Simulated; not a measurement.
**1T-NiSe2 monolayer in a perpendicular field**

Wanted: the out-of-plane response of the 1T-NiSe2 monolayer. A positive field points along +c.

Calculated with an electronic-structure code; plane-wave DFT, PBE-D3(BJ), built-in PAW (set soft_1); PAW set soft_1.

## 1. The structure

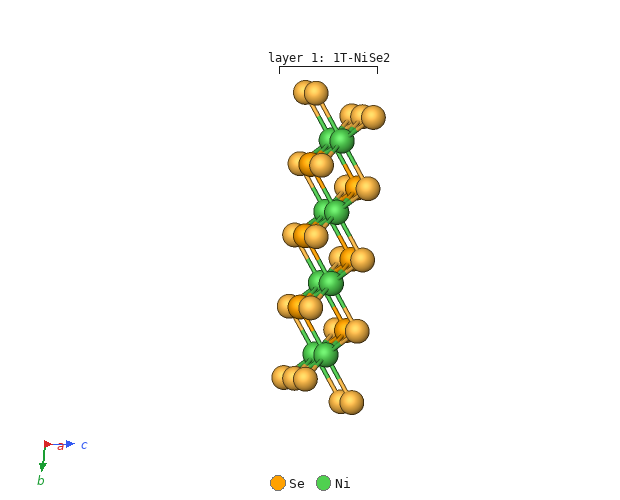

The starting structure, seen from the side, with the c axis across the page (selenium orange, nickel green). 1×3×1 cells are drawn. Some periodic images of atoms are drawn too.

The cell holds 3 atoms: 2 Se and 1 Ni. Its edges and angles: a = 3.550 Å, b = 3.550 Å, c = 35.441 Å, α = 90.0°, β = 90.0°, γ = 120.0°. Vacuum lies along c.

## 2. Relaxing the slab

The starting cell is a guess, so the in-plane lattice and the atoms are relaxed first, with the slab cut off from its images along the normal.

Contents of input.yaml:

```yaml
crystal:
  lattice:
    - [3.55, 0.0, 0.0]
    - [-1.775, 3.0743901834, 0.0]
    - [0.0, 0.0, 35.4414840308]
  atoms:
    - { symbol: Se, position: [0.6666666667, 0.3333333333, 0.4683776781] }
    - { symbol: Ni, position: [0.0, 0.0, 0.5] }
    - { symbol: Se, position: [0.3333333333, 0.6666666667, 0.5316223219] }
  periodic: [true, true, false]
kpoints:
  mp_grid: { grid: [12, 12, 1] }
hamiltonian:
  xc: pbe
  dispersion: d3bj
  pseudopotentials: { kind: paw, paw: { folder: soft_1 } }
scf:
  occupations: { method: fermi_dirac, width: 0.05 }
  convergence: { dr2_threshold: 1.0e-09 }
relax:
  f_tol: 0.004
  max_steps: 90
  cell: {}
output:
  write_potential: true
  write_density: true
  volumetric_format: npy
```

The run is started by

```sh
> dft run input.yaml --threads 2 --pin off --max-ram 3072MiB --backend cpu --events-out ev --progress --plain --runs-dir out
```

Numbers of over 12 decimals in the logs are rounded to 6 here.

Log:

```text
Warning: relax.cell: scf.convergence.dr2_threshold = 1e-9 eV is looser than the 2.00194948056e-10 eV advised for a relaxation that steers and ends on the stress (1e-10 eV for each atom of the cell: 3, times the square of relax.cell.stress_2d_tol = 0.05 N/m over 12.2 Å (the atoms' height at the walk's start and 5 Å past either face), 4.084e-2 GPa, over a crystal's default 0.05). What an SCF threshold leaves in a stress goes as its square root, and in the free energy as the threshold itself, and one threshold admits the most on a small cell: [figures from the program's tests cut] Set scf.convergence.dr2_threshold to 2.00194948056e-10 eV or tighter. [rest of the remark cut]
Engine: dft, aarch64-unknown-linux-gnu
Pseudopotentials: kind: paw
Pseudopotential: Se, paw, valence charge 16, recommended cutoff 420 eV (normal), soft_1/Se.paw
Pseudopotential: Ni, paw, valence charge 18, recommended cutoff 420 eV (normal), soft_1/Ni.paw
Functional definition: PBE
  parameter kappa = 0.804
  parameter beta = 0.066725
  exchange = pbe_x(kappa = kappa, mu = beta*pi^2/3)
  correlation = pbe_c(beta = beta)
Crystal: 3 atoms, lattice volume = 386.811 Å³
Basis set: ecut = 420 eV, 7481 PW (Γ), exchange–correlation on 48×48×480 points (8 copies of the dense FFT grid, shifted against one another)
Bands: 30, of which v1, the nominal top of the filled ones, is band 25 counted from 1 (24 counted from 0)
Symmetry: 12 space group operations
Space group: P-3m1 (ITA 164), of the structure as read, at distance tolerance 7.3e-5 Å
k-points: 19 of 144
Non-local potential: Se, projectors of the file, l = 0: 2, l = 1: 2, l = 2: 3, l = 3: 1
Non-local potential: Ni, projectors of the file, l = 0: 3, l = 1: 2, l = 2: 3, l = 3: 1
PAW form: soft (Blöchl's): semilocal exchange-correlation on the pseudo side does not see the compensation charge
PAW one-centre angular grid: Se, 590 points (default); XC on 64 Gauss nodes
PAW one-centre angular grid: Ni, 590 points (default); XC on 64 Gauss nodes
Initial density: superposition of atomic densities (neutral atoms: chi_scale 0, normalization atom)
Initial wavefunctions: pseudopotential atomic-orbital guess
Functional: x = pbe(κ = 0.804, μ = 0.219515), c = pbe(β = 0.066725)
SCF iter   1: F=—  HF=-16780.378380 eV  |F-HF|=—  |Δ(HF+E_count)|=         —  Δρ=4.50e-2  dr2=8.89e0  ethr=3.10e-3  ⟨swp⟩=13.8  Hψ=3736  notcnv=0
preconditioner: auto → LDOS  [insulator: Δε(μ)=0.199 eV  Ē_g=9.844 eV  σ=0.050 eV  W_gap=0.76  n_scr=20 (ndim 8)  ℏωp=8.9 eV  f_vac=0.826  D(μ)=0.96/eV (n_scr^D=6)  ε∞_Penn≈1.8  β→1.0]
SCF iter   2: F=—  HF=-16782.103188 eV  |F-HF|=—  |Δ(HF+E_count)|=    1.72e0  Δρ=1.04e-1  dr2=3.39e1  ethr=3.10e-3  ⟨swp⟩=5.3  Hψ=1698  notcnv=0  recentre
preconditioner: auto → Resta (q_TF=auto, 1.940 Å⁻¹)  ε∞=2.1  [insulator: Δε(μ)=0.949 eV  Ē_g=8.415 eV  σ=0.050 eV  W_gap=1.00  n_scr=20 (ndim 8)  ℏωp=8.9 eV  f_vac=0.826  D(μ)=0.00/eV (n_scr^D=0)  ε∞_Penn≈2.1  vacuum switching on, ρ_ref=5.1e-3 e/Å³  β→0.5]
SCF iter   3: F=—  HF=-16779.477266 eV  |F-HF|=—  |Δ(HF+E_count)|=    2.63e0  Δρ=2.06e-2  dr2=1.80e0  ethr=3.10e-3  ⟨swp⟩=5.1  Hψ=1698  notcnv=0  defer=1
SCF iter   4: F=—  HF=-16779.277310 eV  |F-HF|=—  |Δ(HF+E_count)|=   2.00e-1  Δρ=4.79e-3  dr2=7.92e-2  ethr=3.10e-3  ⟨swp⟩=2.7  Hψ=972  notcnv=0
SCF iter   5: F=—  HF=-16779.275144 eV  |F-HF|=—  |Δ(HF+E_count)|=   2.17e-3  Δρ=2.14e-3  dr2=1.48e-2  ethr=1.58e-4  ⟨swp⟩=4.0  Hψ=1170  notcnv=0
SCF iter   6: F=—  HF=-16779.274842 eV  |F-HF|=—  |Δ(HF+E_count)|=   3.01e-4  Δρ=3.89e-4  dr2=4.69e-4  ethr=2.96e-5  ⟨swp⟩=2.6  Hψ=871  notcnv=0
SCF iter   7: F=—  HF=-16779.275237 eV  |F-HF|=—  |Δ(HF+E_count)|=   3.95e-4  Δρ=3.37e-4  dr2=3.26e-4  ethr=9.38e-7  ⟨swp⟩=3.3  Hψ=1080  notcnv=0
SCF iter   8: F=—  HF=-16779.275286 eV  |F-HF|=—  |Δ(HF+E_count)|=   4.92e-5  Δρ=2.64e-5  dr2=3.21e-6  ethr=6.52e-7  ⟨swp⟩=2.6  Hψ=850  notcnv=0  defer=1
SCF iter   9: F=—  HF=-16779.275280 eV  |F-HF|=—  |Δ(HF+E_count)|=   6.47e-6  Δρ=9.63e-6  dr2=2.14e-7  ethr=6.42e-9  ⟨swp⟩=4.6  Hψ=1402  notcnv=0
SCF iter  10: F=—  HF=-16779.275281 eV  |F-HF|=—  |Δ(HF+E_count)|=   7.87e-7  Δρ=3.50e-6  dr2=3.82e-8  ethr=4.27e-10  ⟨swp⟩=3.3  Hψ=1102  notcnv=0
SCF iter  11: F=—  HF=-16779.275281 eV  |F-HF|=—  |Δ(HF+E_count)|=   1.40e-7  Δρ=5.88e-7  dr2=1.77e-9  ethr=7.64e-11  ⟨swp⟩=2.9  Hψ=1144  notcnv=0
SCF iter  12: F=-16779.275281 eV  HF=-16779.275281 eV  |F-HF|=2.34e-9  |Δ(HF+E_count)|=   4.58e-8  Δρ=1.78e-7  dr2=8.90e-11  ethr=2.00e-12  ⟨swp⟩=11.5  Hψ=4160  notcnv=0
SCF 1 converged in 12 iterations: F = -16779.275281 eV  dr2 = 8.90e-11
  greatest PAW one-centre occupation: 1.000 electrons in one spin orbital (limit 2), on the Ni atom at site 1 (counted from 0), in its partial waves of l = 1
relax step   1: F+E_penalty+E_count = -16779.27528081 eV  Δ(F+E_penalty+E_count) = +0.000e0 eV  max|allowed force component| = 1.259e0 eV/Å  Δτ_max = 0.0000 Å  P = +1.932 N/m  Ω = 386.811 Å³  fix = [c, alpha, beta]  reactions: c +0.000 N/m  (12 SCF iters, accepted)
Crystal: 3 atoms, lattice volume = 373.949 Å³
Basis set: ecut = 420 eV, 7277 PW (Γ), exchange–correlation on 48×48×480 points (8 copies of the dense FFT grid, shifted against one another)
Initial density: handed on by an earlier stage of this run
Initial wavefunctions: those handed on with the density
iter 1 solved again at ethr=1.07e-4 eV; its pass at ethr=3.10e-3 eV (dr2=5.35e-2 eV) is discarded
SCF iter   1: F=—  HF=-16779.428769 eV  |F-HF|=—  |Δ(HF+E_count)|=         —  Δρ=5.43e-3  dr2=5.44e-2  ethr=1.07e-4  ⟨swp⟩=2.7  Hψ=3991  notcnv=0
preconditioner: auto → LDOS  [metal: Δε(μ)=0.102 eV  Ē_g=8.800 eV  σ=0.050 eV  W_gap=0.41  n_scr=22 (ndim 8)  ℏωp=9.0 eV  f_vac=0.819  D(μ)=0.59/eV (n_scr^D=6)  β→1.0]
SCF iter   2: F=—  HF=-16779.440038 eV  |F-HF|=—  |Δ(HF+E_count)|=   1.13e-2  Δρ=8.79e-3  dr2=1.98e-1  ethr=1.07e-4  ⟨swp⟩=3.2  Hψ=1202  notcnv=0  recentre
SCF iter   3: F=—  HF=-16779.423833 eV  |F-HF|=—  |Δ(HF+E_count)|=   1.62e-2  Δρ=3.31e-3  dr2=2.68e-2  ethr=1.07e-4  ⟨swp⟩=3.3  Hψ=1427  notcnv=0  defer=1
SCF iter   4: F=—  HF=-16779.421704 eV  |F-HF|=—  |Δ(HF+E_count)|=   2.13e-3  Δρ=3.99e-4  dr2=4.78e-4  ethr=5.36e-5  ⟨swp⟩=2.5  Hψ=844  notcnv=0  defer=1
SCF iter   5: F=—  HF=-16779.421680 eV  |F-HF|=—  |Δ(HF+E_count)|=   2.36e-5  Δρ=4.49e-5  dr2=7.40e-6  ethr=9.56e-7  ⟨swp⟩=3.0  Hψ=1167  notcnv=0  defer=1
SCF iter   6: F=—  HF=-16779.421630 eV  |F-HF|=—  |Δ(HF+E_count)|=   5.02e-5  Δρ=9.48e-6  dr2=6.64e-7  ethr=1.48e-8  ⟨swp⟩=3.7  Hψ=1429  notcnv=0  defer=1
SCF iter   7: F=—  HF=-16779.421664 eV  |F-HF|=—  |Δ(HF+E_count)|=   3.45e-5  Δρ=6.01e-6  dr2=8.96e-8  ethr=1.33e-9  ⟨swp⟩=2.8  Hψ=906  notcnv=0  defer=1
SCF iter   8: F=—  HF=-16779.421665 eV  |F-HF|=—  |Δ(HF+E_count)|=   4.01e-7  Δρ=1.44e-6  dr2=5.97e-9  ethr=1.79e-10  ⟨swp⟩=3.9  Hψ=1254  notcnv=0  defer=1
SCF iter   9: F=—  HF=-16779.421665 eV  |F-HF|=—  |Δ(HF+E_count)|=   8.36e-8  Δρ=1.19e-6  dr2=3.55e-9  ethr=2.00e-12  ⟨swp⟩=11.1  Hψ=4158  notcnv=0
SCF iter  10: F=-16779.421665 eV  HF=-16779.421665 eV  |F-HF|=9.28e-10  |Δ(HF+E_count)|=   7.71e-9  Δρ=1.10e-7  dr2=4.11e-11  ethr=2.00e-12  ⟨swp⟩=8.7  Hψ=3824  notcnv=0
SCF 2 converged in 10 iterations: F = -16779.421665 eV  dr2 = 4.11e-11
relax step   2: F+E_penalty+E_count = -16779.42166480 eV  Δ(F+E_penalty+E_count) = -1.464e-1 eV  max|allowed force component| = 8.348e-2 eV/Å  Δτ_max = 0.1479 Å  P = -0.204 N/m  Ω = 373.949 Å³  energy of the carried Pulay correction = +4.089e-4 eV  fix = [c, alpha, beta]  reactions: c -0.000 N/m  (10 SCF iters, accepted)
Crystal: 3 atoms, lattice volume = 374.376 Å³
iter 1 solved again at ethr=1.51e-7 eV; its pass at ethr=3.10e-3 eV (dr2=7.56e-5 eV) is discarded
SCF iter   1: F=—  HF=-16779.422388 eV  |F-HF|=—  |Δ(HF+E_count)|=         —  Δρ=2.24e-4  dr2=7.39e-5  ethr=1.51e-7  ⟨swp⟩=3.7  Hψ=3270  notcnv=0
preconditioner: auto → LDOS  [metal: Δε(μ)=0.120 eV  Ē_g=8.812 eV  σ=0.050 eV  W_gap=0.42  n_scr=22 (ndim 8)  ℏωp=9.0 eV  f_vac=0.821  D(μ)=0.64/eV (n_scr^D=6)  β→1.0]
SCF iter   2: F=—  HF=-16779.422369 eV  |F-HF|=—  |Δ(HF+E_count)|=   1.90e-5  Δρ=8.12e-5  dr2=1.40e-5  ethr=1.48e-7  ⟨swp⟩=3.0  Hψ=1209  notcnv=0
SCF iter   3: F=—  HF=-16779.422354 eV  |F-HF|=—  |Δ(HF+E_count)|=   1.46e-5  Δρ=5.95e-5  dr2=8.31e-6  ethr=2.80e-8  ⟨swp⟩=2.9  Hψ=1145  notcnv=0
SCF iter   4: F=—  HF=-16779.422340 eV  |F-HF|=—  |Δ(HF+E_count)|=   1.38e-5  Δρ=2.54e-5  dr2=1.84e-6  ethr=1.66e-8  ⟨swp⟩=2.8  Hψ=956  notcnv=0
SCF iter   5: F=—  HF=-16779.422373 eV  |F-HF|=—  |Δ(HF+E_count)|=   3.26e-5  Δρ=1.25e-5  dr2=3.20e-7  ethr=3.68e-9  ⟨swp⟩=2.0  Hψ=740  notcnv=0
SCF iter   6: F=—  HF=-16779.422373 eV  |F-HF|=—  |Δ(HF+E_count)|=   1.56e-8  Δρ=2.19e-6  dr2=9.34e-9  ethr=6.41e-10  ⟨swp⟩=2.6  Hψ=846  notcnv=0
SCF iter   7: F=-16779.422373 eV  HF=-16779.422373 eV  |F-HF|=4.43e-9  |Δ(HF+E_count)|=   1.52e-8  Δρ=4.13e-7  dr2=8.06e-10  ethr=2.00e-12  ⟨swp⟩=9.7  Hψ=4650  notcnv=0
SCF 3 converged in 7 iterations: F = -16779.422373 eV  dr2 = 8.06e-10
relax step   3: F+E_penalty+E_count = -16779.42237291 eV  Δ(F+E_penalty+E_count) = -7.081e-4 eV  max|allowed force component| = 1.660e-2 eV/Å  Δτ_max = 0.0081 Å  P = -0.041 N/m  Ω = 374.376 Å³  energy of the carried Pulay correction = +3.952e-4 eV  fix = [c, alpha, beta]  reactions: c -0.000 N/m  (7 SCF iters, accepted)
[...]
relax step   4: F+E_penalty+E_count = -16779.42239841 eV  Δ(F+E_penalty+E_count) = -2.550e-5 eV  max|allowed force component| = 3.461e-4 eV/Å  Δτ_max = 0.0020 Å  P = -0.001 N/m  Ω = 374.476 Å³  energy of the carried Pulay correction = +3.919e-4 eV  fix = [c, alpha, beta]  reactions: c -0.000 N/m  (6 SCF iters, accepted)
Initial wavefunctions: pseudopotential atomic-orbital guess (no wavefunctions were taken with the density)
iter 1 solved again at ethr=3.92e-7 eV; its pass at ethr=3.10e-3 eV (dr2=1.96e-4 eV) is discarded
SCF iter   1: F=—  HF=-16779.422005 eV  |F-HF|=—  |Δ(HF+E_count)|=         —  Δρ=1.78e-5  dr2=3.51e-7  ethr=3.92e-7  ⟨swp⟩=6.0  Hψ=5622  notcnv=0
preconditioner: auto → LDOS  [metal: Δε(μ)=0.092 eV  Ē_g=8.822 eV  σ=0.050 eV  W_gap=0.37  n_scr=22 (ndim 8)  ℏωp=9.0 eV  f_vac=0.821  D(μ)=0.61/eV (n_scr^D=6)  β→1.0]
SCF iter   2: F=—  HF=-16779.422020 eV  |F-HF|=—  |Δ(HF+E_count)|=   1.50e-5  Δρ=1.07e-4  dr2=3.13e-5  ethr=7.03e-10  ⟨swp⟩=4.2  Hψ=1623  notcnv=0
SCF iter   3: F=—  HF=-16779.422016 eV  |F-HF|=—  |Δ(HF+E_count)|=   4.16e-6  Δρ=1.18e-4  dr2=3.77e-5  ethr=7.03e-10  ⟨swp⟩=4.0  Hψ=1383  notcnv=0
SCF iter   4: F=—  HF=-16779.422017 eV  |F-HF|=—  |Δ(HF+E_count)|=   1.19e-6  Δρ=3.11e-6  dr2=2.71e-8  ethr=7.03e-10  ⟨swp⟩=3.1  Hψ=1282  notcnv=0
iter 5 met the thresholds in force, and the SCF goes on: an eigenvalue changes by 8.37 meV, over its tolerance of 1.06 meV (output.eigenvalues, Limitations)
SCF iter   5: F=-16779.422017 eV  HF=-16779.422017 eV  |F-HF|=7.91e-8  |Δ(HF+E_count)|=   3.16e-7  Δρ=3.68e-7  dr2=2.07e-10  ethr=2.00e-12  ⟨swp⟩=16.3  Hψ=5501  notcnv=0
SCF iter   6: F=-16779.422017 eV  HF=-16779.422017 eV  |F-HF|=1.02e-8  |Δ(HF+E_count)|=   6.91e-8  Δρ=1.18e-7  dr2=2.56e-11  ethr=1.00e-12  ⟨swp⟩=9.7  Hψ=4090  notcnv=0
SCF 5 converged in 6 iterations: F = -16779.422017 eV  dr2 = 2.56e-11
relax step   5: F+E_penalty+E_count = -16779.42201715 eV  Δ(F+E_penalty+E_count) = +3.813e-4 eV  max|allowed force component| = 4.032e-4 eV/Å  Δτ_max = 0.0000 Å  P = +0.000 N/m  Ω = 374.476 Å³  fix = [c, alpha, beta]  reactions: c +0.000 N/m  stress off target by 2.91e-4 N/m on what of the cell is left free  SCF on the basis re-selected at this cell (its energy is not comparable with the rows above)  (6 SCF iters)
basis re-selected at this cell: Δ(F+E_penalty+E_count) = +3.813e-4 eV, ΔP = +0.001 N/m vs the last step (what re-selecting the basis moved, of the pressure what is left beyond the Pulay correction that the steps carried, after the strain that the cell walked since its last selection, with what the two solves' SCF thresholds leave and, on support functions, any second-order correction that the steps lacked; it is no m [...]
SCF converged after 6 iterations
an eigenvalue changed by more than its tolerance at an iteration that met the thresholds in force, so the SCF went on 1 time: the last check found none over its tolerance
Free energy (F): -16779.422017 eV
Harris-Foulkes:  -16779.422017 eV  (|F-HF|=1.02e-8)
Internal energy: -16779.416336 eV  (E = F + TS)
E sigma→0 (E₀):  -16779.419177 eV
Entropy (-TS):   -0.005681 eV (-1.894 meV/atom)
Fermi energy:    -4.897984 eV
--- Per-component energies (eV) ---
  E_band       = -1911.329872
  E_kinetic    = 560.433689
  E_local      = -171041.793451  (includes V_loc(G=0)·N_el)
  E_nonlocal   = -827.358809
  E_hartree    = 85347.292074
  E_xc         = -282.972101
  E_vxc        = -326.255061  (∫ρ·V_xc dr)
  E_paw        = -5914.503563  (= ΣΔE_a)
  E_vpaw       = -970.940859  (= ΣTr[D̂ρ^β])
  E_aug_tail   = 0.000166  (compensation charges beyond the density's cutoff)
  E_ewald      = 75380.281472
  E_disp       = -0.795815  (pairwise vdW)
  E_smearing   = -0.005681  (= −TS)
  E_closure    = -0.000000  (closes the sum)
  Σ components = -16779.422017   (vs F -16779.422017, Δ=0.00e0)
--- Forces (eV/Å), atoms counted from 1 ---
  atom   1  Se     0.00000000    -0.00000000    -0.00040320
  atom   2  Ni     0.00000000     0.00000000     0.00000000
  atom   3  Se    -0.00000000     0.00000000     0.00040320
  max |Σ_I F_I| component: 2.31e-18 eV/Å
--- 2D stress c σ (N/m, compression-positive) ---
        0.000291       0.000000       0.000000
        0.000000       0.000291       0.000000
        0.000000       0.000000       0.000000
  P = ½ c Tr σ = 0.0003 N/m
--- Band table (eV; the first three rows and the last of 19) ---
  k-point 0: bands = [... 21 lower, -6.6964, -5.9847, -4.9022, -4.9022, -3.3448, -3.3448, -0.7186, -0.3829, ... 1 higher]
  k-point 1: bands = [... 21 lower, -6.7765, -5.8540, -5.3035, -5.0231, -3.7664, -3.3909, -0.5579, -0.2765, ... 1 higher]
  k-point 2: bands = [... 21 lower, -7.0118, -5.9757, -5.5446, -5.3630, -4.5671, -3.4752, -0.1864, 0.0073, ... 1 higher]
  k-point 18: bands = [... 21 lower, -8.1353, -7.3298, -6.6582, -6.6582, -4.4984, -4.4984, 1.0172, 2.7138, ... 1 higher]
  the weakly bound empty levels are not read free of the cell's end (no_gap_told)
--- Relaxed structure (4 steps of the walk, 4 accepted, 1 SCFs on fresh bases) ---
  F+E_penalty+E_count = -16779.42201715 eV   max|allowed force component| = 4.032e-4 eV/Å   (the final SCF, on the basis selected at the relaxed cell)
  cell:  # Å, volume = 374.4759 Å³
    - [3.492936, 0, 0]
    - [-1.746468, 3.024971, 0]
    - [0, 0, 35.4414840308]
  atoms:
    - { symbol: Se, position: [0.666667, 0.333333, 0.464490] }
    - { symbol: Ni, position: [0, 0, 0.5] }
    - { symbol: Se, position: [0.333333, 0.666667, 0.535510] }
```

Run time: 45 s. Hardware: 2 threads of Arm Neoverse V1, shared host; peak memory 0.65 GiB; 88 s of CPU time.

This run has no spin polarisation, although Ni can carry a moment.

Relaxation path:

```
step  energy less that of the first step (eV)  largest force component (eV/Å)  volume (Å³)
   1                                   0.0000                          1.2594       386.81
   2                                  -0.1464                          0.0835       373.95
   3                                  -0.1471                          0.0166       374.38
   4                                  -0.1471                          0.0003       374.48
  5*                                  -0.1467                          0.0004       374.48
```

Relaxation steps marked * repeat the geometry before them on a plane-wave basis chosen anew for their cell, so energy and pressure can jump there.

The run keeps the 12 symmetry operations that it works with, so distortions that break them were not tested.

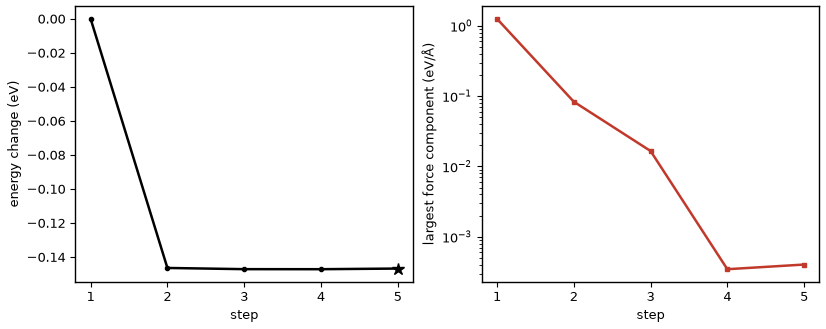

Energy and largest force along the relaxation. Stars mark steps on a basis chosen anew.

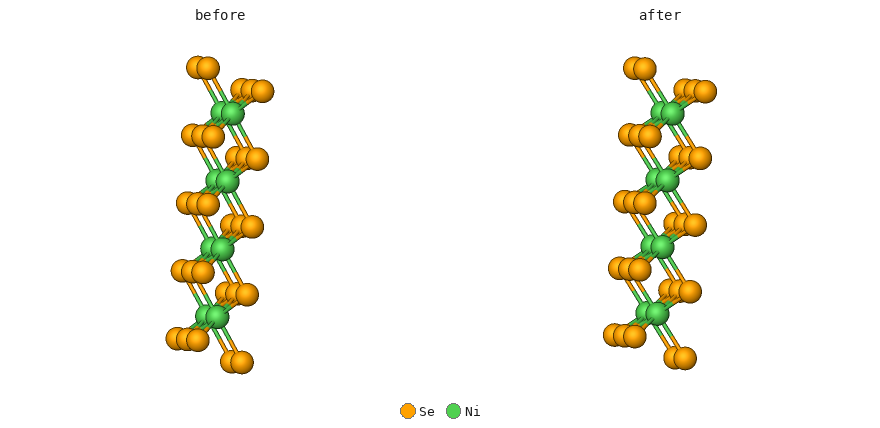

The structure before and after the relaxation, drawn at the same scale.

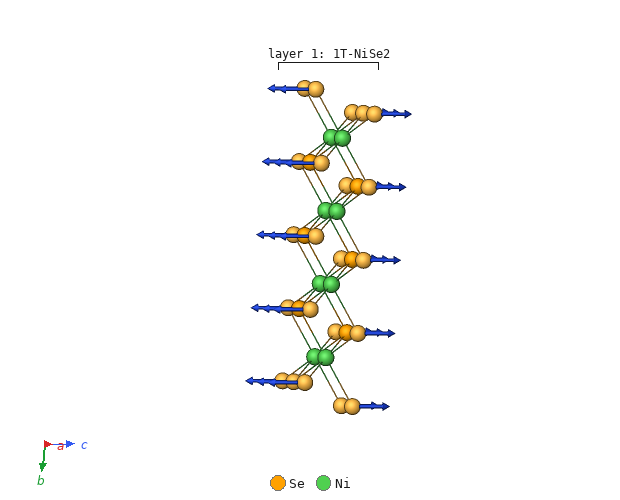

Displacements in the relaxation, exaggerated, measured against the changing cell; the longest in the cell stands for 0.14 Å. 1×3×1 cells are drawn. Some periodic images of atoms are drawn too.

```
cell as run  before  after  change
      a (Å)   3.550  3.493  -1.6 %
      b (Å)   3.550  3.493  -1.6 %
```

The atoms that moved most (Å, along periodic axes as changes of fractional coordinates times the final cell, across vacuum about the mean position):

```
atom     dx     dy      dz  length
 Se3  0.000  0.000   0.138   0.138
 Se1  0.000  0.000  -0.138   0.138
```

Final coordinates:

```xyz
3
Lattice="3.4929 0.0000 0.0000 -1.7465 3.0250 0.0000 0.0000 0.0000 35.4415" Properties=species:S:1:pos:R:3
Se    1.7465    1.0083   16.4622
Ni    0.0000    0.0000   17.7207
Se    0.0000    2.0166   18.9793
```

Numbers from this step:

```yaml
energy_at_zero_smearing: -16779.4192 eV
```

The lattice constant a goes from 3.550 to 3.493 Å.

[end of part 1 of 2]

[Logs are printed without paths, hosts, clocks, repeated set-up lines and the standing remarks that a program may print on its own settings, such as how far it seeks lower states.]

[Hosts, paths, dates, database ids (printed as entryN), source tags and the programs' standing remarks are cut or masked in the printed files.]

[Maps of the electrostatic potential energy from the program leave out the sawtooth potential of an applied field or a dipole correction, so their vacuum need not be flat; planar profiles and work functions include it.]
